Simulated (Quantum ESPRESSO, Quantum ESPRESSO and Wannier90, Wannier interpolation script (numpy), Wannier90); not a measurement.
# Berry curvature and Hall response of 1T MnS2 monolayer

Wanted: a Wannier model of 1T MnS2 monolayer with spin–orbit coupling, checked against the run, and its Hall response.

Method: PBE with U = 4 eV on Mn, plane waves, spinors with spin–orbit coupling; Wannier interpolation, in Quantum ESPRESSO and Wannier90.

## Step 1: The structure

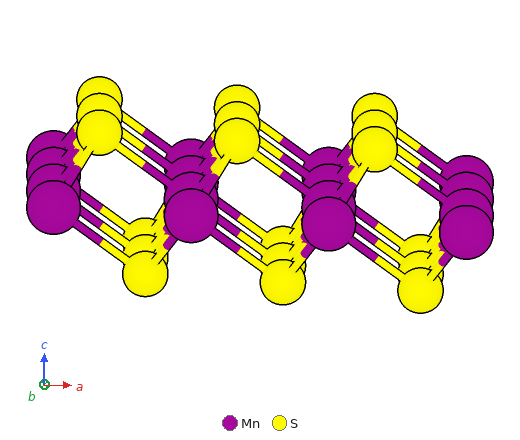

The cell as given, nearly edge on (manganese purple, sulfur yellow). 3×3×1 cells are drawn. Some periodic images of atoms are drawn too.

The cell holds 3 atoms: 1 Mn and 2 S. Cell: a = 3.348 Å, b = 3.348 Å, c = 15.820 Å, α = 90.0°, β = 90.0°, γ = 120.0°. own sheet built from covalent radii, 13 A of vacuum; start for a relaxation. Vacuum lies along c.

 

## Step 2: Coarse relaxation

The built sheet is only a guess, so atoms and in-plane cell are relaxed first, cheaply: no spin–orbit coupling and a coarse mesh. The height of the cell is held.

Contents of relax.in:

```
&control
  calculation = 'vc-relax', prefix = 'w', outdir = './tmp', pseudo_dir = './pseudo', forc_conv_thr = 2e-03, etot_conv_thr = 1e-5, nstep = 45
/
&system
  ibrav = 0, nat = 3, ntyp = 2
  ecutwfc = 86
  occupations = 'smearing', smearing = 'fd', degauss = 0.003675
  nspin = 2
  starting_magnetization(1) = 0.400
/
&electrons
  conv_thr = 1e-09, mixing_beta = 0.4, electron_maxstep = 100
/
&ions
/
&cell
  cell_dofree = '2Dxy', press_conv_thr = 2.0
/
CELL_PARAMETERS angstrom
 3.3476800000 0.0000000000 0.0000000000
 -1.6738400000 2.8991760000 0.0000000000
 0.0000000000 0.0000000000 15.8200000000
ATOMIC_SPECIES
 Mn 1.0 Mn.upf
 S 1.0 S.upf
ATOMIC_POSITIONS crystal
 Mn 0.0000000000 0.0000000000 0.5000000000
 S 0.3333333300 0.6666666700 0.5889949700
 S 0.6666666700 0.3333333300 0.4110050300
K_POINTS automatic
 6 6 1 0 0 0
HUBBARD ortho-atomic
 U Mn-3d 4.0
```

On the command line:

```console
$ OMP_NUM_THREADS=1 mpirun -n 4 pw.x -nk 4 -in relax.in > relax.out
```

Log:

```text
[excerpt: banner, timings and solver notes left out]
Program PWSCF v.7.5 starts
     bravais-lattice index     =            0
     lattice parameter (alat)  =       6.3262  a.u.
     unit-cell volume          =    1036.1475 (a.u.)^3
     number of atoms/cell      =            3
     number of atomic types    =            2
     number of electrons       =        27.00
     number of Kohn-Sham states=           18
[...]
Called by h_psi:
                                        0.00s GPU  (    1839 calls)
     General routines
     Parallel routines
     Hubbard U routines
=------------------------------------------------------------------------------=
   JOB DONE.
=------------------------------------------------------------------------------=
=------------------------------------------------------------------------------=
   JOB DONE.
=------------------------------------------------------------------------------=
[key lines of the parts left out:]
!    total energy              =    -261.94916145 Ry
total magnetization       =     3.00 Bohr mag/cell
the Fermi energy is    -1.1539 ev
convergence has been achieved in  15 iterations
```

Wall time 5.1 min (4 MPI ranks of Arm Neoverse V1, shared host).

Over 10 geometries the lattice constant goes from 3.348 to 3.474 Å and the thickness between the outer atoms from 2.82 to 2.65 Å; the total force ends at 0.0016 eV/Å.

## Step 3: Relaxation

A finer mesh and a tighter force limit finish the relaxation; a new start also renews the basis for the changed cell.

Contents of relax.in:

```
&control
  calculation = 'vc-relax', prefix = 'w', outdir = './tmp', pseudo_dir = './pseudo', forc_conv_thr = 4e-04, etot_conv_thr = 1e-5, nstep = 45
/
&system
  ibrav = 0, nat = 3, ntyp = 2
  ecutwfc = 86
  occupations = 'smearing', smearing = 'fd', degauss = 0.003675
  nspin = 2
  starting_magnetization(1) = 0.400
/
&electrons
  conv_thr = 1e-09, mixing_beta = 0.4, electron_maxstep = 100
/
&ions
/
&cell
  cell_dofree = '2Dxy', press_conv_thr = 0.5
/
CELL_PARAMETERS angstrom
 3.4740076585 0.0000000000 0.0000000000
 -1.7370038293 3.0085788852 0.0000000000
 0.0000000000 0.0000000000 15.8200000000
ATOMIC_SPECIES
 Mn 1.0 Mn.upf
 S 1.0 S.upf
ATOMIC_POSITIONS crystal
 Mn -0.0000000000 -0.0000000000 0.5000000000
 S 0.3333333333 0.6666666667 0.5838088898
 S 0.6666666667 0.3333333333 0.4161911102
K_POINTS automatic
 7 7 1 0 0 0
HUBBARD ortho-atomic
 U Mn-3d 4.0
```

Log:

```text
[excerpt: banner, timings and solver notes left out]
[banner, memory and clock lines left out]
     bravais-lattice index     =            0
     lattice parameter (alat)  =       6.5649  a.u.
     unit-cell volume          =    1115.8229 (a.u.)^3
     number of atoms/cell      =            3
     number of atomic types    =            2
     number of electrons       =        27.00
[...]
total   stress  (Ry/bohr**3)                   (kbar)     P=       -0.24
   0.00000175   0.00000000  -0.00000000            0.26        0.00       -0.00
   0.00000000   0.00000175  -0.00000000            0.00        0.26       -0.00
  -0.00000000  -0.00000000  -0.00000847           -0.00       -0.00       -1.25
     XML data file, charge density, pseudopotentials, collected wavefunctions
                                        0.00s GPU  (    1660 calls)
     Hubbard U routines
     Hubbard U routines
[key lines of the parts left out:]
!    total energy              =    -261.95054039 Ry
total magnetization       =     3.00 Bohr mag/cell
the Fermi energy is    -1.2887 ev
convergence has been achieved in  15 iterations
```

Elapsed: 4.7 min, on 4 MPI ranks.

Over 10 geometries the lattice constant goes from 3.474 to 3.498 Å and the thickness between the outer atoms from 2.65 to 2.64 Å; the total force ends at 0.0022 eV/Å.

## Step 4: The state with spin–orbit coupling

Anomalous and spin Hall currents need spin–orbit coupling here, so the states are spinors from the start. The run fixes the density and the energy scale for the windows of the Wannier step. With the coupling on, the direction of the moments lowers the symmetry and decides which components may be finite.

Starting order: parallel moments, majority spin along (0.00, 0.00, 1.00).

Contents of scf.in:

```
&control
  calculation = 'scf', prefix = 'w', outdir = './tmp', pseudo_dir = './pseudo'
/
&system
  ibrav = 0, nat = 3, ntyp = 2
  ecutwfc = 66
  occupations = 'smearing', smearing = 'mv', degauss = 0.009996
  nbnd = 39
  noncolin = .true., lspinorb = .true.
  starting_magnetization(1) = 0.400, angle1(1) = 0.0000, angle2(1) = 0.0000
/
&electrons
  conv_thr = 1e-09, mixing_beta = 0.4, mixing_mode = 'plain', electron_maxstep = 100
/
CELL_PARAMETERS angstrom
 3.49775480 0.00000000 0.00000000
 -1.74887740 3.02914451 0.00000000
 0.00000000 0.00000000 15.82000000
ATOMIC_SPECIES
 Mn 1.0 Mn.upf
 S 1.0 S.upf
ATOMIC_POSITIONS crystal
 Mn 0.00000000 0.00000000 0.50000000
 S 0.33333333 0.66666667 0.58333986
 S 0.66666667 0.33333333 0.41666014
K_POINTS automatic
 7 7 1 0 0 0
HUBBARD ortho-atomic
 U Mn-3d 4.0
```

On the command line:

```console
$ OMP_NUM_THREADS=1 mpirun -n 4 pw.x -nk 4 -in scf.in > scf.out
```

Log:

```text
[excerpt: banner, timings and solver notes left out]
[banner, memory and clock lines left out]
     bravais-lattice index     =            0
     lattice parameter (alat)  =       6.6098  a.u.
     unit-cell volume          =    1131.1298 (a.u.)^3
     number of atoms/cell      =            3
     number of atomic types    =            2
     number of electrons       =        27.00
     number of Kohn-Sham states=           39
     kinetic-energy cutoff     =      66.0000  Ry
     charge density cutoff     =     264.0000  Ry
     scf convergence threshold =      1.0E-09
     mixing beta               =       0.4000
     number of iterations used =            8  plain     mixing
     Exchange-correlation= PBE
                           (   1   4   3   4   0   0   0)
     Noncollinear calculation with spin-orbit
     Hubbard projectors: ortho-atomic
     Hubbard parameters of DFT+U (Dudarev formulation) in eV:
     U(Mn-3d) =  4.0000
     Internal variables: lda_plus_u =T, lda_plus_u_kind = 0
     Internal variables: orbital_resolved =F, hub_pot_fix =F, apply_U = F
     celldm(1)=   6.609799  celldm(2)=   0.000000  celldm(3)=   0.000000
     celldm(4)=   0.000000  celldm(5)=   0.000000  celldm(6)=   0.000000
     crystal axes: (cart. coord. in units of alat)
               a(1) = (   1.000000   0.000000   0.000000 )
               a(2) = (  -0.500000   0.866025   0.000000 )
               a(3) = (   0.000000   0.000000   4.522901 )
     reciprocal axes: (cart. coord. in units 2 pi/alat)
               b(1) = (  1.000000  0.577350 -0.000000 )
               b(2) = (  0.000000  1.154701  0.000000 )
               b(3) = (  0.000000 -0.000000  0.221097 )
     PseudoPot. # 1 for Mn read from file:
     ./pseudo/Mn.upf
     Pseudo is Norm-conserving + core correction, Zval = 15.0
     Generated using ONCVPSP code by D. R. Hamann
     PseudoPot. # 2 for S  read from file:
     ./pseudo/S.upf
     Pseudo is Norm-conserving + core correction, Zval =  6.0
     Generated using ONCVPSP code by D. R. Hamann
     atomic species   valence    mass     pseudopotential
     Mn               15.00     1.00000     Mn( 1.00)
     S                 6.00     1.00000     S ( 1.00)
     12 Sym. Ops., with inversion, found
   Cartesian axes
     site n.     atom                  positions (alat units)
         1        Mn     tau(   1) = (   0.0000000   0.0000000   2.2614507  )
[... cut ...]
          k = 0.1429 0.2474 0.0000 ( 10277 PWs)   bands (ev):
   -83.4624 -79.5932 -52.7648 -52.3699 -51.8453 -48.4845 -48.0716 -47.7298
   -14.6062 -14.2465 -13.5234 -13.1713  -7.2577  -7.0942  -6.6005  -6.5273
    -6.1446  -5.1522  -4.9640  -4.3924  -3.9022  -3.8706  -2.9294  -2.8263
    -2.7546  -2.2790  -1.8079  -0.7972  -0.7177   1.3383   1.4141   1.6273
     1.7325   1.9977   4.8449   4.8494   5.0399   5.0783   5.8911
          k = 0.1429 0.4124 0.0000 ( 10249 PWs)   bands (ev):
   -83.4622 -79.5928 -52.7674 -52.3692 -51.8483 -48.4879 -48.0707 -47.7338
   -14.0270 -13.6420 -13.3921 -13.1172  -7.4675  -6.8287  -6.7562  -6.2138
    -5.9053  -5.7806  -5.3643  -4.8592  -4.2339  -4.1116  -3.8924  -3.4697
    -3.3402  -2.7568  -2.5082  -0.9738  -0.5136   1.1960   1.3533   1.7622
     2.1046   2.1744   4.9274   5.1777   5.7791   5.9835   6.1399
          k = 0.1429 0.5774 0.0000 ( 10212 PWs)   bands (ev):
   -83.4621 -79.5926 -52.7682 -52.3690 -51.8494 -48.4891 -48.0704 -47.7352
   -13.6273 -13.4344 -13.2250 -13.1894  -7.6877  -6.8308  -6.6865  -6.3157
    -6.0192  -5.5068  -5.5015  -4.9860  -4.9619  -4.2265  -3.7923  -3.4395
    -3.3801  -3.3233  -3.0337  -0.7606  -0.5759   1.0959   1.4173   1.7892
     2.2368   2.2897   4.6664   5.1267   5.9015   5.9380   6.5912
          k = 0.2857 0.4949 0.0000 ( 10218 PWs)   bands (ev):
   -83.4620 -79.5926 -52.7687 -52.3689 -51.8499 -48.4896 -48.0703 -47.7357
   -13.5962 -13.3755 -13.2318 -13.1045  -7.3288  -7.1459  -6.6434  -5.9406
    -5.8741  -5.6631  -5.4429  -5.3981  -5.0323  -4.2603  -4.0248  -3.7987
    -3.5422  -3.2309  -3.1703  -1.1435  -0.6673   1.3638   1.4895   1.7853
     1.9888   2.1146   5.3546   5.8401   6.2138   6.2885   7.1849
     the Fermi energy is    -1.2575 ev
!    total energy              =    -261.86783379 Ry
     estimated scf accuracy    <          4.7E-10 Ry
     smearing contrib. (-TS)   =      -0.00007485 Ry
     internal energy E=F+TS    =    -261.86775895 Ry
     The total energy is F=E-TS. E is the sum of the following terms:
     one-electron contribution =    -863.43434142 Ry
     hartree contribution      =     432.44040604 Ry
     xc contribution           =     -49.19398989 Ry
     ewald contribution        =     218.19628274 Ry
     Hubbard energy            =       0.12388359 Ry
     total magnetization       =    -0.00     0.00     3.00 Bohr mag/cell
     absolute magnetization    =     4.93 Bohr mag/cell
     convergence has been achieved in  14 iterations
     XML data file, charge density, pseudopotentials, collected wavefunctions
                                        0.00s GPU  (     142 calls)
     Hubbard U routines
Note: The following floating-point exceptions are signalling: IEEE_UNDERFLOW_FLAG
Note: The following floating-point exceptions are signalling: IEEE_UNDERFLOW_FLAG
Note: The following floating-point exceptions are signalling: IEEE_UNDERFLOW_FLAG
Note: The following floating-point exceptions are signalling: IEEE_UNDERFLOW_FLAG
Note: The following floating-point exceptions are signalling: IEEE_UNDERFLOW_FLAG
Note: The following floating-point exceptions are signalling: IEEE_UNDERFLOW_FLAG
Note: The following floating-point exceptions are signalling: IEEE_UNDERFLOW_FLAG
```

Run time: 56 s. Hardware: 4 MPI ranks; 3.7 min of CPU time.

Numbers from this step:

| Quantity | Value |
| --- | --- |
| Fermi energy | -1.258 eV |
| magnetization | 0, 0, 3 μB |
| absolute magnetization | 4.93 μB |

Spin moment in the sphere by atom:

| atom | x (μB) | y (μB) | z (μB) | size |
| --- | --- | --- | --- | --- |
| Mn1 | 0.00 | 0.00 | 3.69 | 3.69 |
| S2 | 0.00 | 0.00 | -0.35 | 0.35 |
| S3 | 0.00 | 0.00 | -0.35 | 0.35 |

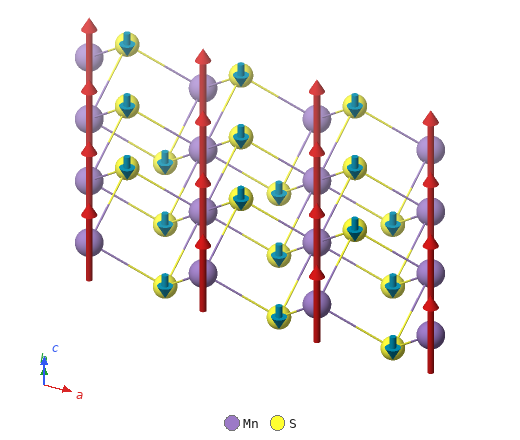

Spin moment in the sphere as arrows, the longest 3.69 μB. Each arrow also spans its atom, so small moments look longer than they are. The two directions have two colours. 3×3×1 cells are drawn. Some periodic images of atoms are drawn too.

The run ends ferromagnetic, in the typed pattern.

## Step 5: Reference path

A path that lies mostly off the mesh serves as the test of the interpolation.

Contents of bands.in:

```
&control
  calculation = 'bands', prefix = 'w', outdir = './tmp', pseudo_dir = './pseudo', verbosity = 'low'
/
&system
  ibrav = 0, nat = 3, ntyp = 2
  ecutwfc = 66
  occupations = 'smearing', smearing = 'mv', degauss = 0.009996
  nbnd = 39
  noncolin = .true., lspinorb = .true.
  starting_magnetization(1) = 0.400, angle1(1) = 0.0000, angle2(1) = 0.0000
/
&electrons
  conv_thr = 1e-09, mixing_beta = 0.4, mixing_mode = 'plain', electron_maxstep = 100, diago_full_acc = .true.
/
CELL_PARAMETERS angstrom
 3.49775480 0.00000000 0.00000000
 -1.74887740 3.02914451 0.00000000
 0.00000000 0.00000000 15.82000000
ATOMIC_SPECIES
 Mn 1.0 Mn.upf
 S 1.0 S.upf
ATOMIC_POSITIONS crystal
 Mn 0.00000000 0.00000000 0.50000000
 S 0.33333333 0.66666667 0.58333986
 S 0.66666667 0.33333333 0.41666014
K_POINTS crystal_b
4
 0.00000000 0.00000000 0.00000000 10
 0.50000000 -0.00000000 0.00000000 10
 0.33333333 0.33333333 0.00000000 10
 0.00000000 0.00000000 0.00000000 10
HUBBARD ortho-atomic
 U Mn-3d 4.0
```

On the command line:

```console
$ OMP_NUM_THREADS=1 mpirun -n 4 pw.x -nk 4 -in bands.in > bands.out
```

Log:

```text
[excerpt: banner, timings and solver notes left out]
[banner, memory and clock lines left out]
     bravais-lattice index     =            0
     lattice parameter (alat)  =       6.6098  a.u.
     unit-cell volume          =    1131.1298 (a.u.)^3
     number of atoms/cell      =            3
     number of atomic types    =            2
     number of electrons       =        27.00
     number of Kohn-Sham states=           39
     kinetic-energy cutoff     =      66.0000  Ry
     charge density cutoff     =     264.0000  Ry
     Exchange-correlation= PBE
[...]
0.00s GPU  (     548 calls)
     Hubbard U routines
Note: The following floating-point exceptions are signalling: IEEE_UNDERFLOW_FLAG
Note: The following floating-point exceptions are signalling: IEEE_UNDERFLOW_FLAG
Note: The following floating-point exceptions are signalling: IEEE_UNDERFLOW_FLAG
Note: The following floating-point exceptions are signalling: IEEE_UNDERFLOW_FLAG
Note: The following floating-point exceptions are signalling: IEEE_UNDERFLOW_FLAG
Note: The following floating-point exceptions are signalling: IEEE_UNDERFLOW_FLAG
Note: The following floating-point exceptions are signalling: IEEE_UNDERFLOW_FLAG
```

Run time: 2.5 min. Hardware: 4 MPI ranks; 9.9 min of CPU time.

## Step 6: States on the Wannier mesh

This interface needs every point of a uniform mesh, without symmetry, and many empty states for the outer window.

Contents of nscf.in:

```
&control
  calculation = 'nscf', prefix = 'w', outdir = './tmp', pseudo_dir = './pseudo', verbosity = 'low'
/
&system
  ibrav = 0, nat = 3, ntyp = 2
  ecutwfc = 66
  occupations = 'smearing', smearing = 'mv', degauss = 0.009996
  nbnd = 102
  noncolin = .true., lspinorb = .true.
  starting_magnetization(1) = 0.400, angle1(1) = 0.0000, angle2(1) = 0.0000
  nosym = .true., noinv = .true.
/
&electrons
  conv_thr = 1e-09, mixing_beta = 0.4, mixing_mode = 'plain', electron_maxstep = 100, diago_full_acc = .true.
/
CELL_PARAMETERS angstrom
 3.49775480 0.00000000 0.00000000
 -1.74887740 3.02914451 0.00000000
 0.00000000 0.00000000 15.82000000
ATOMIC_SPECIES
 Mn 1.0 Mn.upf
 S 1.0 S.upf
ATOMIC_POSITIONS crystal
 Mn 0.00000000 0.00000000 0.50000000
 S 0.33333333 0.66666667 0.58333986
 S 0.66666667 0.33333333 0.41666014
K_POINTS crystal
25
 0.0000000000 0.0000000000 0.0000000000 0.04000000
 0.0000000000 0.2000000000 0.0000000000 0.04000000
 0.0000000000 0.4000000000 0.0000000000 0.04000000
 ... (the rest of the uniform mesh)
HUBBARD ortho-atomic
 U Mn-3d 4.0
```

On the command line:

```console
$ OMP_NUM_THREADS=1 mpirun -n 4 pw.x -nk 4 -in nscf.in > nscf.out
```

Log:

```text
[excerpt: banner, timings and solver notes left out]
[banner, memory and clock lines left out]
     bravais-lattice index     =            0
     lattice parameter (alat)  =       6.6098  a.u.
     unit-cell volume          =    1131.1298 (a.u.)^3
     number of atoms/cell      =            3
     number of atomic types    =            2
     number of electrons       =        27.00
     number of Kohn-Sham states=          102
     kinetic-energy cutoff     =      66.0000  Ry
     charge density cutoff     =     264.0000  Ry
[...]
Hubbard U routines
Note: The following floating-point exceptions are signalling: IEEE_UNDERFLOW_FLAG
Note: The following floating-point exceptions are signalling: IEEE_UNDERFLOW_FLAG
Note: The following floating-point exceptions are signalling: IEEE_UNDERFLOW_FLAG
Note: The following floating-point exceptions are signalling: IEEE_UNDERFLOW_FLAG
Note: The following floating-point exceptions are signalling: IEEE_UNDERFLOW_FLAG
Note: The following floating-point exceptions are signalling: IEEE_UNDERFLOW_FLAG
Note: The following floating-point exceptions are signalling: IEEE_UNDERFLOW_FLAG
[key lines of the parts left out:]
the Fermi energy is    -1.3097 ev
```

It took 7.5 min on 4 MPI ranks.

## Step 7: The interface to Wannier90

Overlaps between neighbouring points give spreads and the position operator; the spin matrices serve the spin current.

Contents of pw2wan.in:

```
&inputpp
  outdir = './tmp', prefix = 'w', seedname = 'w'
  write_mmn = .true., write_amn = .true., write_spn = .true., spn_formatted = .true.
/
```

On the command line:

```console
$ OMP_NUM_THREADS=1 mpirun -n 4 pw2wannier90.x -in pw2wan.in > pw2wannier90.out
```

Log:

```text
[excerpt: banner, timings and solver notes left out]
[banner, memory and clock lines left out]
     Reading nscf_save data
     ./tmp/w.save/
     IMPORTANT: XC functional enforced from input :
     Exchange-correlation= PBE
                           (   1   4   3   4   0   0   0)
     Any further DFT definition will be discarded
     Please, verify this is what you really want
     Reading collected, re-writing distributed wavefunctions
      Spin CASE ( non-collinear )
  Wannier mode is: standalone
  -----------------
  *** Reading nnkp
  -----------------
[...]
0.000000    0.000000    2.261451  2  1  1    1.000000
[... cut ...]
  *** Compute  A projections
  Number of local k points =       25
  AMN calculated
  ---------------
  *** Compute  M
  ---------------
  Number of local k points =       25
  MMN calculated
  ------------------
  *** Compute  Spin
  ------------------
  Number of local k points =       25
  SPIN calculated
  *** Orbital terms are not computed
  *** SHC terms are not computed
  ----------------
  *** Write bands
  ----------------
  *** Plot info is not printed
  *** Parity info is not printed
  ------------
  *** Stop pp
  ------------
     Internal routines:
     Internal routines:
```

The job ended after 47 s (4 MPI ranks; 3.1 min of CPU time).

(Part 1 of 2 ends here.)

[Logs and program files are shortened in this print: banners, set-up blocks, solver, clock and traceback lines can be left out without a mark of their own.]

[Logs are printed without paths, hosts, clocks, repeated set-up lines and the standing remarks that a program may print on its own settings, such as how far it seeks lower states.]

[Hosts, paths, dates, database ids (printed as entryN), source tags and the programs' standing remarks are cut or masked in the printed files.]

[Where a cell is said to come from a database of computed structures, the database is the Materials Project.]

[Lattice constants of own cells that a recipe calls measured were typed without a cited source.]
